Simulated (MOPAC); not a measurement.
**BClH2 (SMILES BCl) at PM6-D3H4**

Aim: the adiabatic ionisation energy of BClH2 at PM6-D3H4, from 2 runs. 

The calculation is run with MOPAC 23.2.5.

**1. The system as given**

The species is BClH2 (4 atoms), typed as a singlet with charge 0. SMILES: `BCl`. The shape was changed from the relaxed one by the stated rule. The run starts from this shape.

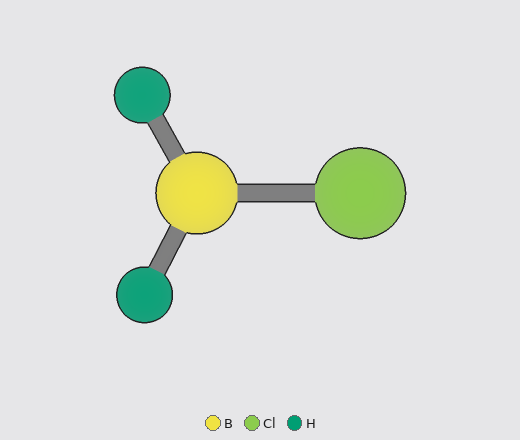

The structure, seen from a chosen angle (boron yellow, chlorine green, hydrogen teal).

**2. A structure relaxation at PM6-D3H4**

The input, run.mop:

```
PM6-D3H4 DISP CYCLES=300 GNORM=0.01 EF GRADIENTS BONDS AUX(PRECISION=6) THREADS=1
job BClH2

B     -0.118915 1     0.015225 1    -0.067975 1
Cl     1.361309 1    -0.386648 1     0.707987 1
H     -1.104528 1    -0.556675 1     0.240237 1
H     -0.080929 1     0.874335 1    -0.911479 1
```

Started as:

```sh
mopac run.mop
```

run.out:

```text
MOPAC v23.2.5
PM6-D3H4 CALCULATION RESULTS

 *  PM6-D3H4   - CORRECT DISPERSION AND HYDROGEN BOND TERMS USING THE D3H4 METHOD
 *  EF         - USE EF ROUTINE FOR MINIMUM SEARCH
 *  THREADS=1  - MULTI-THREADING NOT USED
 *  CYCLES=    - DO A MAXIMUM OF 300 STEPS
 *  GNORM      - EXIT WHEN GRADIENT NORM DROPS BELOW 0.010
 *  AUX        - OUTPUT AUXILIARY INFORMATION
 *  GRADIENTS  - ALL GRADIENTS TO BE PRINTED
 *  DISP       - PRINT DISPERSION AND HYDROGEN BOND ENERGIES
 *  BONDS      - FINAL BOND-ORDER MATRIX TO BE PRINTED
PM6-D3H4 DISP CYCLES=300 GNORM=0.01 EF GRADIENTS BONDS AUX(PRECISION=6) THREADS=1
 job BClH2

   ATOM   CHEMICAL          X               Y               Z
  NUMBER   SYMBOL      (ANGSTROMS)     (ANGSTROMS)     (ANGSTROMS)

     1       B         -0.11891500  *   0.01522500  *  -0.06797500  *
     2      Cl          1.36130900  *  -0.38664800  *   0.70798700  *
     3       H         -1.10452800  *  -0.55667500  *   0.24023700  *
     4       H         -0.08092900  *   0.87433500  *  -0.91147900  *

          CARTESIAN COORDINATES

    NO.       ATOM           X           Y           Z

     1         B         -0.1189      0.0152     -0.0680
     2        Cl          1.3613     -0.3866      0.7080
     3         H         -1.1045     -0.5567      0.2402
     4         H         -0.0809      0.8743     -0.9115

           Empirical Formula: H2 B Cl  =     4 atoms

      MOLECULAR POINT GROUP   :   C2v

      RHF CALCULATION, NO. OF DOUBLY OCCUPIED LEVELS = 6

          Geometry optimization using EF

          DIAGONAL MATRIX USED AS START HESSIAN

[... 20 lines left out ...]
 HEAT OF FORMATION IS ESSENTIALLY STATIONARY
[... 10 lines left out ...]
          FINAL HEAT OF FORMATION =        -12.65232 KCAL/MOL =     -52.93732 KJ/MOL
[... 1 line left out ...]
          TOTAL ENERGY            =      -7775.24045 KCAL/MOL = ELECTRONIC ENERGY + CORE-CORE REPULSION
[... 2 lines left out ...]
          DISPERSION ENERGY       =         -0.01136 KCAL/MOL
          H - H CORRECTION ENERGY =          0.41163 KCAL/MOL
                              SUM =        -12.65232 KCAL/MOL = FINAL HEAT OF FORMATION
[... 1 line left out ...]
          TOTAL ENERGY            =       -337.16634 EV
          ELECTRONIC ENERGY       =       -603.18365 EV
[... 8 lines left out ...]
          MOLECULAR WEIGHT        =         48.2788         POINT GROUP:  C2v
[... 13 lines left out ...]
       FINAL  POINT  AND  DERIVATIVES
[... 15 lines left out ...]
   ATOM   CHEMICAL          X               Y               Z
  NUMBER   SYMBOL      (ANGSTROMS)     (ANGSTROMS)     (ANGSTROMS)

     1       B         -0.13733489  *   0.02693544  *  -0.08595788  *
     2      Cl          1.37131019  *  -0.39111296  *   0.71523304  *
     3       H         -1.10350786  *  -0.57144174  *   0.25713870  *
     4       H         -0.08094064  *   0.87723177  *  -0.91246297  *

                             CARTESIAN COORDINATES

   1    B       -0.137334892     0.026935436    -0.085957883
   2   Cl        1.371310187    -0.391112963     0.715233037
   3    H       -1.103507862    -0.571441742     0.257138697
   4    H       -0.080940641     0.877231773    -0.912462973

           Empirical Formula: H2 B Cl  =     4 atoms

      MOLECULAR POINT GROUP   :   C2v

                  EIGENVALUES
 -26.39609 -18.30810 -13.58270 -13.27498 -11.99981 -10.60147  -0.47193   0.58847
   3.78306   5.49663  88.71674  88.79641  88.94178  89.32754  89.34100

              NET ATOMIC CHARGES AND DIPOLE CONTRIBUTIONS

  ATOM NO.   TYPE          CHARGE      No. of ELECS.   s-Pop       p-Pop       d-Pop
    1          B           0.090408        2.9096     1.15249     1.75710
    2         Cl          -0.179186        7.1792     1.99169     5.18504     0.00245
    3          H           0.044388        0.9556     0.95561
    4          H           0.044390        0.9556     0.95561
 DIPOLE           X         Y         Z       TOTAL
 POINT-CHG.    -1.492     0.414    -0.793     1.740
 HYBRID         0.447    -0.124     0.238     0.521
 SUM           -1.045     0.290    -0.555     1.218

          ATOMIC ORBITAL ELECTRON POPULATIONS

     Atom    s        px        py        pz      x^2-y^2     xz        z^2       yz        xy
    1  B   1.15249   0.71443   0.54595   0.49672
    2 Cl   1.99169   1.51078   1.88665   1.78762   0.00078   0.00068   0.00029   0.00027   0.00043
    3  H   0.95561
    4  H   0.95561

          BONDING CONTRIBUTION OF EACH M.O.

  0.1569  1.6258  1.4087  1.8131  0.5553  0.7264 -0.5550 -1.9052 -1.9160 -1.9026
 -0.0039 -0.0003 -0.0030 -0.0000 -0.0001

            (VALENCIES)   BOND ORDERS

     1  B     (3.103)     2 Cl 1.160     3  H 0.971     4  H 0.971

     2 Cl     (1.187)     1  B 1.160     3  H 0.013     4  H 0.013

     3  H     (0.998)     1  B 0.971     2 Cl 0.013     4  H 0.013

     4  H     (0.998)     1  B 0.971     2 Cl 0.013     3  H 0.013

 *                    *
 * JOB ENDED NORMALLY *
 *                    *

 TOTAL JOB TIME:             0.03 SECONDS

 == MOPAC DONE ==
```

Run time: 0.04 s. Hardware: 1 thread of Arm Neoverse V1, shared host.

The path in brief:

```csv
step,energy from the first frame kept (eV),largest force (eV/Å)
0,0.0000,1.1911
1,-0.0108,0.8854
2,-0.0215,0.2776
3,-0.0228,0.1108
4,-0.0230,0.0227
5,-0.0230,0.0213
6,-0.0231,0.0100
7,-0.0231,0.0022
8,-0.0231,0.0010
9,-0.0231,0.0005
10,-0.0231,0.0005
11,-0.0231,0.0005
12,-0.0231,0.0005
13,-0.0231,0.0005
14,-0.0231,0.0005
15,-0.0231,0.0011
16,-0.0231,0.0005
17,-0.0231,0.0005
18,-0.0231,0.0005
```

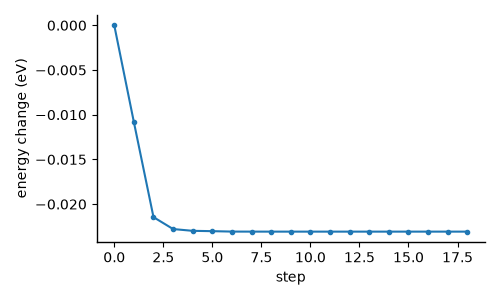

Energy along the run.

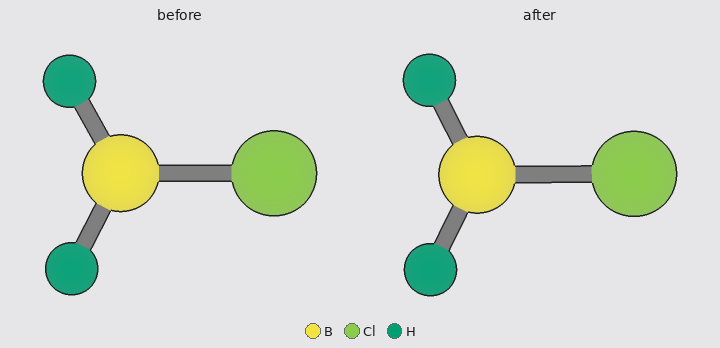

Before and after, at one scale.

After the run. Bond lengths: B1–Cl2 1.759 Å, B1–H3 1.187 Å, B1–H4 1.187 Å. Angles: Cl2–B1–H3 116.5°, Cl2–B1–H4 116.5°, H3–B1–H4 126.9°.

**3. The doublet cation: a geometry optimisation at PM6-D3H4**

The input, calc.mop:

```
CHARGE=1 DOUBLET CYCLES=300 DISP UHF GNORM=0.05 PM6-D3H4 AUX(PRECISION=9) THREADS=1
job BClH2

B     -0.137335 1     0.026935 1    -0.085958 1
Cl     1.371310 1    -0.391113 1     0.715233 1
H     -1.103508 1    -0.571442 1     0.257139 1
H     -0.080941 1     0.877232 1    -0.912463 1
```

Started as:

```sh
mopac calc.mop
```

calc.out, shortened:

```text
MOPAC v23.2.5
PM6-D3H4 CALCULATION RESULTS
[...]
 *  GNORM      - EXIT WHEN GRADIENT NORM DROPS BELOW 0.050
[...]
           Empirical Formula: H2 B Cl  =     4 atoms
      MOLECULAR POINT GROUP   :   C2v
[...]
                              SUM =        223.71346 KCAL/MOL = FINAL HEAT OF FORMATION
[... 1 line left out ...]
          TOTAL ENERGY            =       -327.02807 EV
          ELECTRONIC ENERGY       =       -596.76733 EV
[... 10 lines left out ...]
          MOLECULAR WEIGHT        =         48.2788         POINT GROUP:  C2v
[... 13 lines left out ...]
   ATOM   CHEMICAL          X               Y               Z
  NUMBER   SYMBOL      (ANGSTROMS)     (ANGSTROMS)     (ANGSTROMS)
     1       B         -0.01207117  *  -0.00912264  *  -0.02033386  *
     2      Cl          1.37590618  *  -0.39034119  *   0.71871589  *
     3       H         -1.20960774  *  -0.35017078  *   0.01537697  *
     4       H         -0.41233282  *   0.76947006  *  -0.90627301  *
                             CARTESIAN COORDINATES
   1    B       -0.012071172    -0.009122636    -0.020333865
   2   Cl        1.375906181    -0.390341186     0.718715891
   3    H       -1.209607742    -0.350170776     0.015376971
   4    H       -0.412332825     0.769470060    -0.906273007
           Empirical Formula: H2 B Cl  =     4 atoms
      MOLECULAR POINT GROUP   :   C2v
[...]
              NET ATOMIC CHARGES AND DIPOLE CONTRIBUTIONS
  ATOM NO.   TYPE          CHARGE      No. of ELECS.   s-Pop       p-Pop       d-Pop
    1          B           0.254053        2.7459     1.08489     1.66105
    2         Cl           0.352449        6.6476     1.99025     4.65417     0.00314
    3          H           0.196755        0.8032     0.80324
    4          H           0.196743        0.8033     0.80326
 DIPOLE           X         Y         Z       TOTAL
 POINT-CHG.    -3.896     1.069    -2.074     4.541
 HYBRID         0.226    -0.062     0.121     0.264
 SUM           -3.669     1.007    -1.953     4.277
[...]
                    (S**2)  =    0.762522
[...]
 * JOB ENDED NORMALLY *
[...]
```

It took 0.06 s on 1 thread of Arm Neoverse V1, shared host.

Step by step:

```csv
step,energy from the first frame kept (eV),largest force (eV/Å)
0,0.0000,1.9727
1,-0.0754,1.1557
2,-0.1175,0.6869
3,-0.1360,0.4645
4,-0.1770,0.6064
5,-0.2477,0.9606
6,-0.2591,0.2686
7,-0.2634,0.2611
8,-0.2672,0.1830
9,-0.2707,0.1778
10,-0.2731,0.2166
11,-0.2773,0.2030
12,-0.2795,0.1792
13,-0.2808,0.1170
14,-0.2814,0.0705
15,-0.2818,0.0155
16,-0.2818,0.0072
17,-0.2818,0.0029
18,-0.2818,0.0019
19,-0.2818,0.0014
```

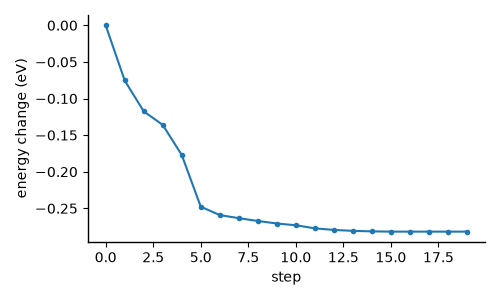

Energy along the run.

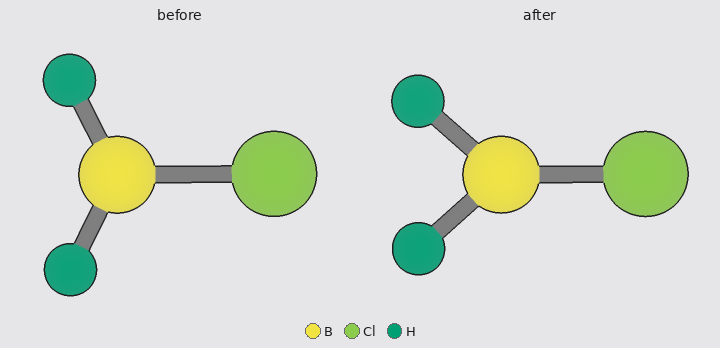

Before and after, at one scale.

After the run. Bond lengths: B1–Cl2 1.618 Å, B1–H3 1.246 Å, B1–H4 1.246 Å. Angles: Cl2–B1–H3 138.3°, Cl2–B1–H4 138.4°, H3–B1–H4 83.3°.

**4. Results**

At PM6-D3H4:

| quantity | value |
| --- | --- |
| run 1, PM6-D3H4: total energy at the end | -12.39063 Eh |
| run 1, PM6-D3H4: dipole moment | 1.22 D |
| run 1, PM6-D3H4: HOMO energy | -10.60 eV |
| run 1, PM6-D3H4: LUMO energy | -0.47 eV |
| run 1, PM6-D3H4: HOMO–LUMO gap | 10.13 eV |
| run 1, PM6-D3H4: dispersion energy | -0.05 kJ/mol |
| run 1, PM6-D3H4: heat of formation | -12.7 kcal/mol |
| doublet cation: total energy at the end | -12.01806 Eh |
| doublet cation: HOMO energy (highest over α and β) | -16.71 eV |
| doublet cation: LUMO energy (lowest over α and β) | -9.01 eV |
| doublet cation: dispersion energy | -0.11 kJ/mol |
| doublet cation: heat of formation | 223.7 kcal/mol |
| doublet cation: ⟨S²⟩ | 0.763 |
| adiabatic ionisation energy (to the doublet cation, no zero-point term) | 10.250 eV |

The adiabatic ionisation energy (to the doublet cation, no zero-point term) is 10.25 eV (236 kcal/mol). The optimisation (run 1, PM6-D3H4) took 18 steps and changed the energy by -0.023 eV. The optimisation (doublet cation) took 19 steps and changed the energy by -0.282 eV.
